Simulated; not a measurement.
Run report: Cs₃Ge, single-point calculation

The run: single-point calculation of Cs₃Ge (Pm-3n, 8 atoms in the cell). Method and program: DFT, PBEsol, plane waves, PAW, no spin polarisation.

The structure was made by swapping elements on the sites of another compound; it need not be a known phase. Figures and captions count atoms from 1; the log counts them from 0 in places.

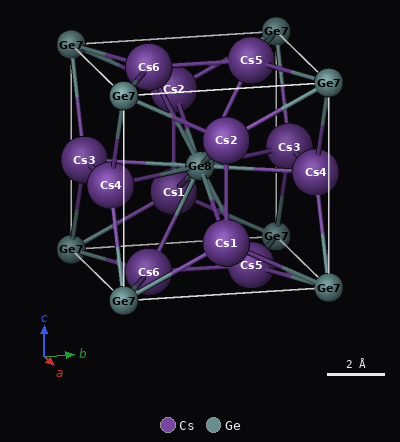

The input geometry (ball-and-stick view of the cell of the calculation, seen slightly off an axis; atoms are numbered from 1 in the order of the input).

### Input
```yaml
crystal:
  lattice:
    - [7.5377602928, 0.0, 0.0]
    - [0.0, 7.5377602928, 0.0]
    - [0.0, 0.0, 7.5377602928]
  atoms:
    - { symbol: Cs, position: [0.0, 0.5, 0.25] }
    - { symbol: Cs, position: [0.0, 0.5, 0.75] }
    - { symbol: Cs, position: [0.25, 0.0, 0.5] }
    - { symbol: Cs, position: [0.75, 0.0, 0.5] }
    - { symbol: Cs, position: [0.5, 0.75, 0.0] }
    - { symbol: Cs, position: [0.5, 0.25, 0.0] }
    - { symbol: Ge, position: [0.0, 0.0, 0.0] }
    - { symbol: Ge, position: [0.5, 0.5, 0.5] }
basis:
  ecutwfc: 420
kpoints:
  mp_grid: { grid: [6, 6, 6], shift: [0.5, 0.5, 0.5] }
hamiltonian:
  xc: pbesol
scf:
  occupations: { method: gaussian, width: 0.1 }
output:
  forces: true
  eigenvalues: true
  stress: true
```

Launched with:
```bash
dft run input.yaml --threads 1 --pin off --max-ram 2560MiB --backend cpu --events-out ev --progress --plain --runs-dir out
```

### The program's output
```
Engine: dft, x86_64-unknown-linux-gnu
Pseudopotentials: kind: paw
Pseudopotential: Cs, paw, valence charge 9, recommended cutoff 420 eV (normal), Cs.paw
Pseudopotential: Ge, paw, valence charge 14, recommended cutoff 420 eV (normal), Ge.paw
Functional definition: PBEsol
  exchange = pbesol_x
  correlation = pbesol_c
Crystal: 8 atoms, lattice volume = 428.279 Å³
Basis set: ecut = 420 eV, 8385 PW (Γ), exchange–correlation on 108×108×108 points (8 copies of the dense FFT grid, shifted against one another)
Bands: 50, of which v1, the nominal top of the filled ones, is band 41 counted from 1 (40 counted from 0)
Symmetry: 48 space group operations
Space group: Pm-3n (ITA 223), of the structure as read, at distance tolerance 7.5e-5 Å
k-points: 10 of 216
Non-local potential: Cs, projectors of the file, l = 0: 3, l = 1: 2, l = 2: 2, l = 3: 2
Non-local potential: Ge, projectors of the file, l = 0: 2, l = 1: 2, l = 2: 3, l = 3: 1
PAW form: soft (Blöchl's): semilocal exchange-correlation on the pseudo side does not see the compensation charge
PAW frozen core: Cs, regenerated for the run's functional, and the local potential with it (the file was generated under x = pbe(κ = 0.804, μ = 0.2195149727645171), c = pbe(β = 0.06672455060314922))
PAW frozen core: Ge, regenerated for the run's functional, and the local potential with it (the file was generated under x = pbe(κ = 0.804, μ = 0.2195149727645171), c = pbe(β = 0.06672455060314922))
PAW one-centre angular grid: Cs, 194 points (default); XC on 64 Gauss nodes
PAW one-centre angular grid: Ge, 590 points (default); XC on 64 Gauss nodes
Initial density: superposition of atomic densities (neutral atoms: chi_scale 0, normalization atom), corrected by the library's trained network
Initial wavefunctions: pseudopotential atomic-orbital guess
Functional: x = pbesol(κ = 0.804, μ = 0.12345679012345678), c = pbesol(β = 0.046)
SCF iter   1: F=—  HF=-42020.106081 eV  |F-HF|=—  |Δ(HF+E_count)|=         —  Δρ=9.51e-4  dr2=4.88e-3  ethr=1.77e-3  ⟨swp⟩=12.6  Hψ=2770  notcnv=0
preconditioner: auto → Kerker (q_TF=auto, 2.071 Å⁻¹)  [metal: Δε(μ)=0.012 eV  Ē_g=9.361 eV  σ=0.100 eV  W_gap=0.07  n_scr=80 (ndim 8)  ℏωp=12.7 eV  f_vac=0.000  D(μ)=19.63/eV (n_scr^D=170)]
SCF iter   2: F=—  HF=-42020.107037 eV  |F-HF|=—  |Δ(HF+E_count)|=   9.56e-4  Δρ=5.45e-4  dr2=2.08e-3  ethr=5.95e-6  ⟨swp⟩=2.3  Hψ=986  notcnv=0
SCF iter   3: F=—  HF=-42020.107408 eV  |F-HF|=—  |Δ(HF+E_count)|=   3.71e-4  Δρ=2.28e-4  dr2=4.72e-4  ethr=2.54e-6  ⟨swp⟩=2.0  Hψ=530  notcnv=0
SCF iter   4: F=—  HF=-42020.107412 eV  |F-HF|=—  |Δ(HF+E_count)|=   3.90e-6  Δρ=9.43e-5  dr2=8.74e-5  ethr=5.76e-7  ⟨swp⟩=2.3  Hψ=893  notcnv=0
SCF iter   5: F=—  HF=-42020.107456 eV  |F-HF|=—  |Δ(HF+E_count)|=   4.35e-5  Δρ=2.61e-5  dr2=5.74e-6  ethr=1.07e-7  ⟨swp⟩=2.1  Hψ=698  notcnv=0
SCF iter   6: F=—  HF=-42020.107457 eV  |F-HF|=—  |Δ(HF+E_count)|=   1.42e-6  Δρ=7.50e-6  dr2=4.71e-7  ethr=7.00e-9  ⟨swp⟩=2.0  Hψ=734  notcnv=0
SCF iter   7: F=-42020.107457 eV  HF=-42020.107457 eV  |F-HF|=4.22e-9  |Δ(HF+E_count)|=   1.70e-7  Δρ=2.52e-6  dr2=6.77e-8  ethr=1.22e-10  ⟨swp⟩=13.0  Hψ=2371  notcnv=0
SCF 1 converged in 7 iterations: F = -42020.107457 eV  dr2 = 6.77e-8
  greatest PAW one-centre occupation: 0.998 electrons in one spin orbital (limit 2), on the Ge atom at site 6 (counted from 0), in its partial waves of l = 2
SCF converged after 7 iterations
Free energy (F): -42020.107457 eV
Harris-Foulkes:  -42020.107457 eV  (|F-HF|=4.22e-9)
Internal energy: -42020.009837 eV  (E = F + TS)
E sigma→0 (E₀):  -42020.058647 eV
Entropy (-TS):   -0.097620 eV (-12.203 meV/atom)
Fermi energy:    5.022185 eV
--- Per-component energies (eV) ---
  E_band       = -729.638360
  E_kinetic    = 1069.860777
  E_local      = -7500.771579  (includes V_loc(G=0)·N_el)
  E_nonlocal   = 1021.913190
  E_hartree    = 3153.293136
  E_xc         = -1180.761612
  E_vxc        = -879.318034  (∫ρ·V_xc dr)
  E_paw        = -33854.390391  (= ΣΔE_a)
  E_vpaw       = -747.899088  (= ΣTr[D̂ρ^β])
  E_aug_tail   = 0.000585  (compensation charges beyond the density's cutoff)
  E_ewald      = -4731.854775
  E_core_change = 2.700833  (= ΣΔE_core)
  E_smearing   = -0.097620  (= −TS)
  E_closure    = 0.000000  (closes the sum)
  Σ components = -42020.107457   (vs F -42020.107457, Δ=0.00e0)
--- Forces (eV/Å), atoms counted from 1 ---
  atom   1  Cs     0.00000000     0.00000000    -0.00000000
  atom   2  Cs     0.00000000     0.00000000     0.00000000
  atom   3  Cs    -0.00000000     0.00000000     0.00000000
  atom   4  Cs    -0.00000000    -0.00000000     0.00000000
  atom   5  Cs    -0.00000000     0.00000000     0.00000000
  atom   6  Cs     0.00000000     0.00000000     0.00000000
  atom   7  Ge    -0.00000000     0.00000000     0.00000000
  atom   8  Ge     0.00000000     0.00000000     0.00000000
  max |Σ_I F_I| component: 1.62e-17 eV/Å
--- Stress (GPa, compression-positive) ---
       -0.727192       0.000000       0.000000
        0.000000      -0.727192       0.000000
        0.000000       0.000000      -0.727192
  P = ⅓ Tr σ = -0.7272 GPa (-7.272 kbar)
--- Band table (eV; the first three rows and the last of 10) ---
  k-point 0: bands = ["-18.6119", "-18.6119", "-18.6117", "-18.6117", "-18.6112", "-18.6112", "-18.6112", "-18.6112", "-18.6112", "-18.6112", "-18.2778", "-18.2236", "-18.2236", "-18.0706", "-18.0706", "-18.0697", "-5.9235", "-5.9235", "-5.7838", "-5.2432", "-5.2409", "-5.2409", "-4.9095", "-4.8654", "-4.8654", "-4.8061", "-4.8061", "-4.7974", "-4.7518", "-4.7323", "-4.7323", "-4.3751", "-4.3683", "-4.3683", "-1.7038", "-1.6141", "4.5257", "4.7405", "4.7405", "4.8305", "4.8556", "4.8556", "5.4292", "6.0773", "6.0773", "6.4680", "6.5954", "6.5954", "7.1933", "7.2054"]
  k-point 1: bands = ["-18.6119", "-18.6119", "-18.6117", "-18.6117", "-18.6112", "-18.6112", "-18.6112", "-18.6112", "-18.6112", "-18.6112", "-18.2669", "-18.2292", "-18.2075", "-18.0934", "-18.0705", "-18.0700", "-5.9162", "-5.8742", "-5.6808", "-5.2368", "-5.2352", "-5.1840", "-4.9537", "-4.9004", "-4.8692", "-4.8249", "-4.7860", "-4.7655", "-4.7573", "-4.7483", "-4.7338", "-4.6060", "-4.3722", "-4.3693", "-1.6654", "-1.6075", "4.2979", "4.6219", "4.7713", "4.8515", "4.9181", "4.9552", "5.9212", "5.9711", "6.3657", "6.5100", "6.7531", "6.7634", "7.1710", "7.2190"]
  k-point 2: bands = ["-18.6118", "-18.6118", "-18.6117", "-18.6117", "-18.6113", "-18.6113", "-18.6112", "-18.6112", "-18.6112", "-18.6112", "-18.2525", "-18.2393", "-18.1746", "-18.1322", "-18.0703", "-18.0702", "-5.9024", "-5.8840", "-5.3847", "-5.2331", "-5.2276", "-5.0930", "-5.0059", "-4.9837", "-4.9179", "-4.9145", "-4.8190", "-4.8131", "-4.7625", "-4.7492", "-4.7289", "-4.7284", "-4.3718", "-4.3708", "-1.6234", "-1.6050", "4.2344", "4.3934", "4.8055", "4.8331", "5.0360", "5.0518", "6.2117", "6.4303", "6.5007", "6.6011", "6.7532", "6.7955", "7.0309", "7.0541"]
  k-point 9: bands = ["-18.6117", "-18.6117", "-18.6117", "-18.6117", "-18.6113", "-18.6113", "-18.6113", "-18.6113", "-18.6113", "-18.6113", "-18.1868", "-18.1778", "-18.1778", "-18.1360", "-18.1360", "-18.1308", "-5.4263", "-5.4263", "-5.4068", "-5.2008", "-5.1980", "-5.0950", "-5.0950", "-5.0610", "-4.9114", "-4.8964", "-4.8964", "-4.8342", "-4.8342", "-4.8125", "-4.7764", "-4.7764", "-4.7702", "-4.7702", "-1.5388", "-1.5381", "4.5331", "4.6400", "4.6400", "4.8411", "4.8411", "4.9305", "6.5376", "6.5376", "6.5435", "6.6583", "6.6583", "6.7857", "7.6711", "7.7911"]
```

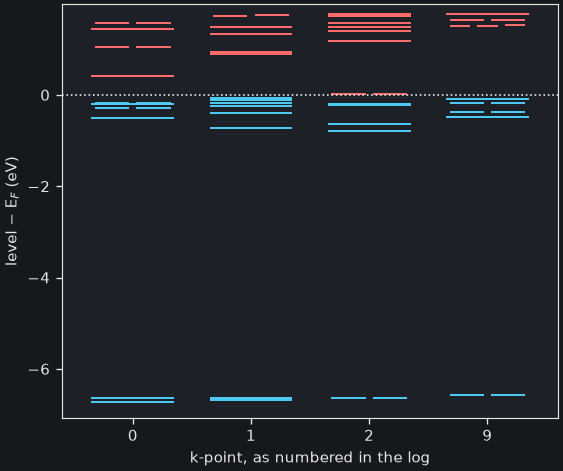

Kohn–Sham levels near the Fermi level (dotted) at the few k-points that the log prints; levels within 0.02 eV of each other stand side by side. The system is metallic on the full mesh.

### Summary

```json
{"quantity": "outcome", "value": "converged"}
{"quantity": "space group (tolerance 0.01 Å)", "value": "Pm-3n (223)"}
{"quantity": "electrons treated", "value": "82"}
{"quantity": "free energy", "value": "−42020.1075 eV"}
{"quantity": "Fermi energy", "value": "5.022 eV"}
{"quantity": "gap on the k-point mesh", "value": "none (metallic)"}
{"quantity": "pressure", "value": "−0.73 GPa"}
{"quantity": "largest force (length of the vector)", "value": "under 0.001 eV/Å"}
{"quantity": "hardware", "value": "1 thread of Intel Xeon (Granite Rapids), 176 GiB of memory available, shared host"}
{"quantity": "wall time", "value": "11 s"}
{"quantity": "peak memory", "value": "0.69 GiB"}
```

### Remarks

Settings chosen away from the usual ones: kpoints.mp_grid.shift set to [0.5, 0.5, 0.5]; hamiltonian.xc set to pbesol (from pbe).
